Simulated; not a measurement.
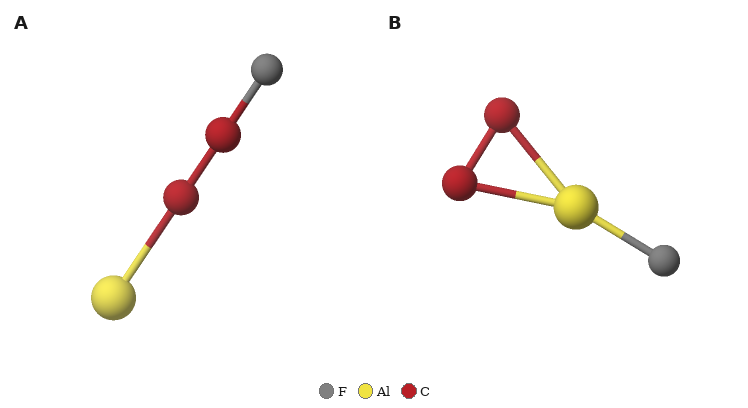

2 stationary structures of one formula. Geometries: PBE0-D4/def2-TZVP. Electronic energies: RHF-CCSD(T) (frozen core)/def2-TZVPP, without zero-point energy. No frequency run is at hand to confirm each as a minimum.

Which structure is the most stable?

B is lowest (C2v); A lies 1.489 eV above it (C∞v).

Give E(B) − E(A) in eV at these levels too: B3LYP-D4/def2-TZVPP; PBE0-D4/def2-TZVPP; ωB97M-V/def2-TZVPP; RHF-CCSD(T) (frozen core)/def2-TZVPP; PBE-D4/def2-TZVPP; r2SCAN-D4/def2-TZVPP; PBE0-D4/def2-TZVP.

```json
{"level": "B3LYP-D4/def2-TZVPP", "E(B) − E(A) (eV)": "−1.223"}
{"level": "PBE0-D4/def2-TZVPP", "E(B) − E(A) (eV)": "−1.219"}
{"level": "ωB97M-V/def2-TZVPP", "E(B) − E(A) (eV)": "−1.458"}
{"level": "RHF-CCSD(T) (frozen core)/def2-TZVPP", "E(B) − E(A) (eV)": "−1.489"}
{"level": "PBE-D4/def2-TZVPP", "E(B) − E(A) (eV)": "−1.163"}
{"level": "r2SCAN-D4/def2-TZVPP", "E(B) − E(A) (eV)": "−1.522"}
{"level": "PBE0-D4/def2-TZVP", "E(B) − E(A) (eV)": "−1.218"}
```

Run times: 14 timed runs behind this (inputs of 4 atoms) took 1.4 to 16 s of wall time each (median 2.8 s), on 2 threads of Intel Xeon Platinum 8259CL. The hosts were shared, so the times are rough. The program was a development build.
